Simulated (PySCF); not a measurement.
## NMR shielding calculation, with input and output: CH7B3N4

CH7B3N4, SMILES C=NB1NBNBN1, computed with GIAO PBE0/pcSseg-1 NMR shielding, non-relativistic, gas phase (PySCF 2.14.0).

The geometry comes from this level: GFN2-xTB. Figures and captions count atoms from 1; the log counts them from 0 in places.

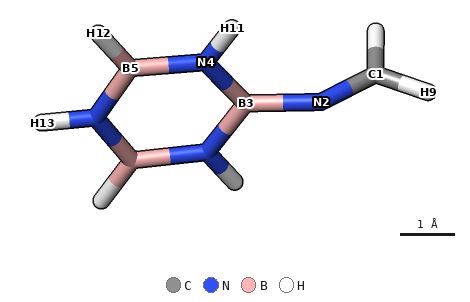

**Figure 1.** The input geometry (stick view, seen at a tilt; atoms are numbered from 1 in the order of the input).

Key numbers:

| quantity | value |
| --- | --- |
| outcome | converged |
| total energy | −335.688959 hartree |
| HOMO | −6.68 eV |
| LUMO | −0.62 eV |
| dipole moment | 1.87 D |
| isotropic shielding, C | 30.9 ppm |
| isotropic shielding, N | −171.2 to 148.0 ppm |
| isotropic shielding, B | 73.9 to 78.3 ppm |
| isotropic shielding, H | 23.2 to 27.1 ppm |
| hardware | 1 CPU thread, shared host |
| wall time | 20 s |
| peak memory | 0.75 GiB |

Input file:
```
{"job": {"kind": "nmr", "xc": "PBE0", "basis": "pcSseg-1"}, "charge": 0, "multiplicity": 1}
C      3.062118     0.231704    -0.466256
N      1.947133     0.177774     0.072391
B      0.559511     0.051567    -0.113902
N     -0.277841     1.205643    -0.232564
B     -1.686531     1.118582    -0.274818
N     -2.259511    -0.176380    -0.189504
B     -1.490957    -1.362448    -0.066143
N     -0.086296    -1.222430    -0.032968
H      3.959001     0.351495     0.142222
H      3.231130     0.163891    -1.548777
H      0.163762     2.110417    -0.278402
H     -2.353987     2.079853    -0.381856
H     -3.263834    -0.257729    -0.215865
H     -1.998757    -2.420126     0.000009
H      0.490644    -2.043823     0.058864
```

The first line tells a small driver script what to run in PySCF; the rest is the geometry in Å.

Launched with:
```bash
OMP_NUM_THREADS=1 python <driver script> task.json out
```

Output:
```
coarse grid: 12936 points
cycle   1  E = -335.5626733416  dE =  1.275e+00  |g| = 6.252e-01  |ddm| = 3.420e+00
cycle   2  E = -335.4641791912  dE =  9.849e-02  |g| = 9.278e-01  |ddm| = 1.124e+00
cycle   3  E = -335.6525366548  dE = -1.884e-01  |g| = 1.233e-01  |ddm| = 7.136e-01
cycle   4  E = -335.6554593241  dE = -2.923e-03  |g| = 5.516e-02  |ddm| = 1.056e-01
cycle   5  E = -335.6560612747  dE = -6.020e-04  |g| = 1.466e-02  |ddm| = 3.987e-02
cycle   6  E = -335.6561093252  dE = -4.805e-05  |g| = 2.238e-03  |ddm| = 1.076e-02
cycle   7  E = -335.6561102953  dE = -9.701e-07  |g| = 8.673e-04  |ddm| = 2.134e-03
final grid: 126408 points
cycle   8  E = -335.6889393570  dE = -3.897e-05  |g| = 9.496e-03  |ddm| = 2.400e-02
cycle   9  E = -335.6889272208  dE =  1.214e-05  |g| = 1.239e-02  |ddm| = 1.457e-02
cycle  10  E = -335.6889586844  dE = -3.146e-05  |g| = 1.255e-03  |ddm| = 7.885e-03
cycle  11  E = -335.6889590175  dE = -3.331e-07  |g| = 4.268e-04  |ddm| = 9.521e-04
cycle  12  E = -335.6889590540  dE = -3.646e-08  |g| = 1.466e-04  |ddm| = 3.393e-04
cycle  13  E = -335.6889590585  dE = -4.463e-09  |g| = 2.792e-05  |ddm| = 1.110e-04
cycle  14  E = -335.6889590586  dE = -1.744e-10  |g| = 7.364e-06  |ddm| = 2.848e-05
```

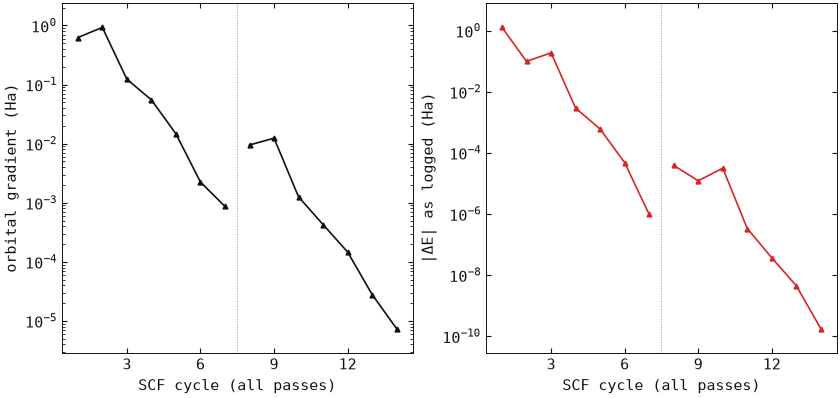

**Figure 2.** Convergence of the self-consistent field: orbital gradient and size of the energy change against the SCF cycle. The dotted line marks the change from a coarse to the final integration grid. The first 7 cycles use a coarse grid, the final grid takes over at cycle 8, and the field converges after 14 cycles in all.

```
converged SCF energy = -335.6889590586

GIAO shielding tensors (ppm)
atom      isotropic    diamagn.    paramagn.     s11        s22        s33       span
  0 C       30.899     253.235    -222.336    -49.502      9.050    133.148    182.649
  1 N     -171.194     329.315    -500.509   -549.585   -185.753    221.756    771.341
  2 B       78.253     199.121    -120.869     55.074     67.703    111.981     56.906
  3 N      148.022     324.781    -176.759     42.690    172.885    228.490    185.800
  4 B       73.918     196.062    -122.144     45.533     60.222    115.999     70.467
  5 N      129.616     322.755    -193.139     -9.332    162.045    236.136    245.468
  6 B       73.915     196.089    -122.174     45.517     60.219    116.008     70.491
  7 N      147.975     324.830    -176.855     42.314    172.659    228.951    186.637
  8 H       23.500      28.000      -4.501     22.135     23.180     25.185      3.050
  9 H       23.202      29.820      -6.618     21.915     21.976     25.716      3.801
 10 H       27.148      32.530      -5.382     22.112     26.666     32.667     10.555
 11 H       27.026      29.515      -2.489     24.558     27.309     29.210      4.652
 12 H       26.222      29.064      -2.841     22.195     25.617     30.856      8.661
 13 H       27.025      29.560      -2.534     24.557     27.309     29.211      4.654
 14 H       27.127      32.586      -5.459     22.102     26.636     32.641     10.539
```

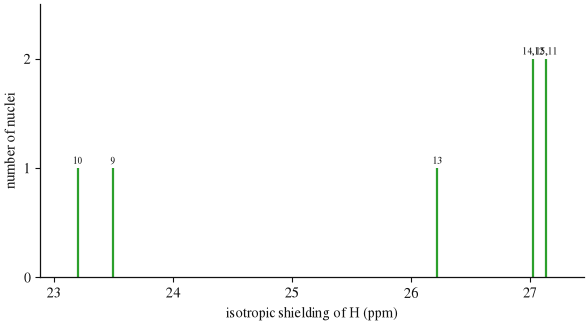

**Figure 3.** Isotropic shieldings of the hydrogen nuclei in this fixed geometry, labelled by atom number; shielding grows to the right, so chemical shift grows to the left. The least shielded is H10 (23.2 ppm), the most shielded H11 (27.1 ppm).

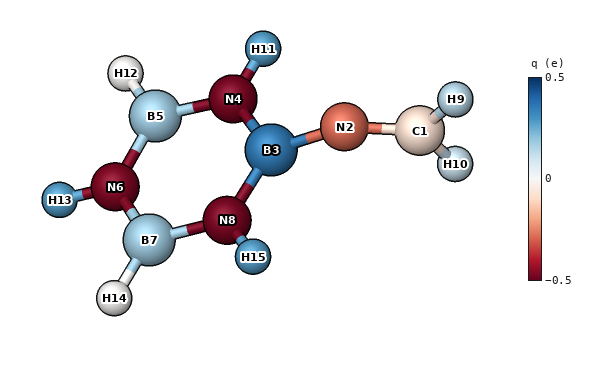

**Figure 4.** IAO charges, as the colour of each atom (ball-and-stick view, seen at a tilt; atoms are numbered from 1 in the order of the input). By element: C −0.08, N −0.47 to −0.28, B +0.18 to +0.35 and H −0.01 to +0.28 e.

Hardware used: one thread of Arm Neoverse V1. The machine was shared with other jobs.
